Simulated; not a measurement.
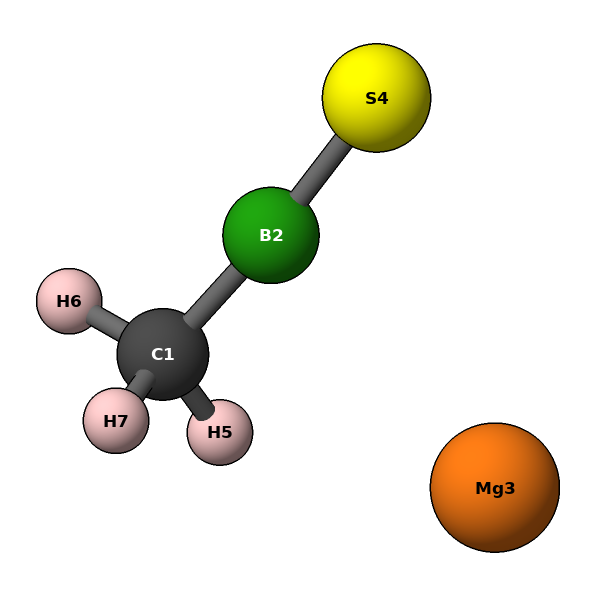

The questions are on Mulliken charges. Computed geometry: PBE-D4/def2-SVP optimisation. No frequency run is at hand to confirm it as a minimum. Method: RKS PBE-D4/def2-SVP.

List the Mulliken charges.

```
atom  value (e)
  C1      −0.05
  B2      −0.20
 Mg3      −0.06
  S4       0.02
  H5       0.10
  H6       0.09
  H7       0.10
```

Mulliken values depend strongly on the basis set and can even reverse the polarity of a bond.

Timing: the run behind this (7 atoms in its input) took 13 s (wall time) on 2 threads of Arm Neoverse V1. The host was shared, and the program was a development build.
